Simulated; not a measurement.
# States layer by layer in five layers of SiO₂(110)

The density of states of five layers of SiO₂(110), projected onto the atoms of each layer (PBEsol, 10 × 6 k-points in the plane). Symbols along the top name the layers, the dashed line is the valence edge. The brightest or darkest 1 % of values share one colour.

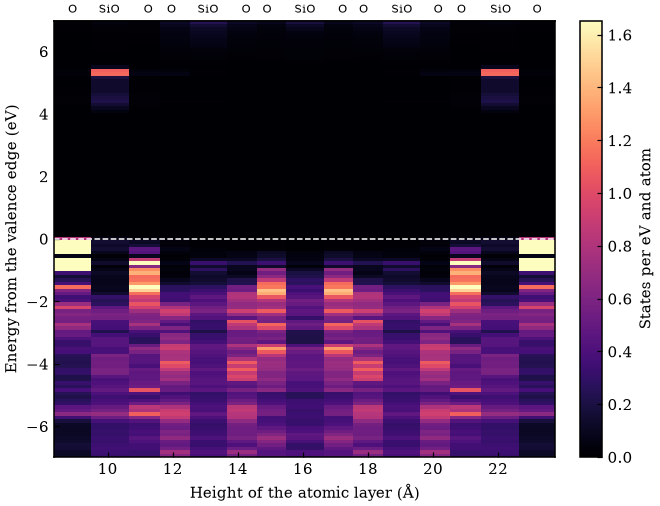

On this mesh of k-points the gap is 3.95 eV, and no layer has states in it. In the top 1 eV of the valence band the O layers at 8.9 and 23.2 Å have the most states per atom (2.61 per eV), in the lowest 1 eV of the conduction band the SiO layers at 10.0 and 22.1 Å (0.13).

Values given without a source come from calculations.

Measured cost: 79 s on 4 threads of Arm Neoverse V1, shared host (SCF and DOS, PBEsol, SiO2, 30 atoms, k-mesh 10×6×1, cutoff 420 eV).
